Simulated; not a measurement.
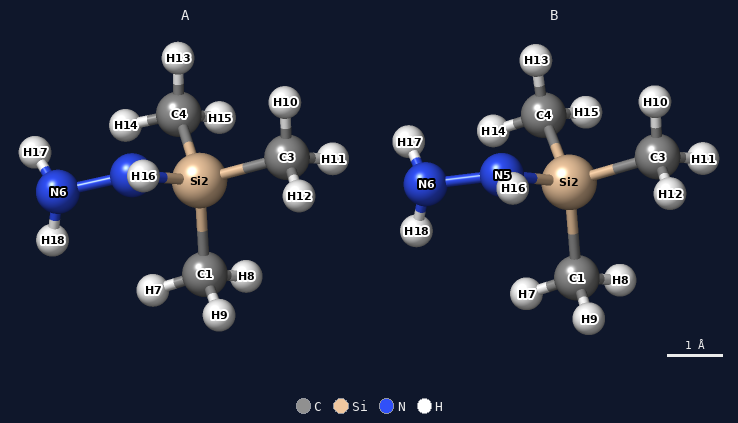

Two geometries of C$_{3}$H$_{12}$N$_{2}$Si, drawn at one scale. One is the start of a relaxation, the other its converged end. Style: ball-and-stick. Shown face on.

Method: RKS PBE0-D4/def2-TZVP. Set-up: force threshold 0.005 eV/Å; at most 150 steps.

Q: Which one is relaxed?

A: Structure A is the relaxed one. The start comes from GFN2-xTB. After 10 accepted moves (11 points after the start) the energy has fallen by 6.26 kJ/mol. The largest force component goes from 0.68 to 0.0031 eV/Å. The line search rejected the trial step at point 4 of the run, counted from 0. The largest move after the best rigid fit is that of H16, 0.23 Å. Largest moves by element: H 0.23 Å, N 0.14 Å, C 0.08 Å, Si 0.04 Å. Near-neighbour distances that change, for instance: C1–Si2 1.915 → 1.877 Å, Si2–C4 1.907 → 1.872 Å, Si2–C3 1.897 → 1.869 Å, N5–N6 1.425 → 1.410 Å. Bond angles that change, for instance: C4–Si2–N5 106.5° → 109.3°, C1–Si2–N5 114.0° → 111.6°, N5–N6–H17 107.7° → 109.9°.

A run of the PBE0-D4/def2-TZVP relaxation behind this (18 atoms in its input) needed 43 s on 8 threads of Arm Neoverse V2. Command: `dft run in.yaml --threads 8 --pin off --events-out ev --progress --plain --max-ram 18278MiB`. The host was shared, and the program was a development build.
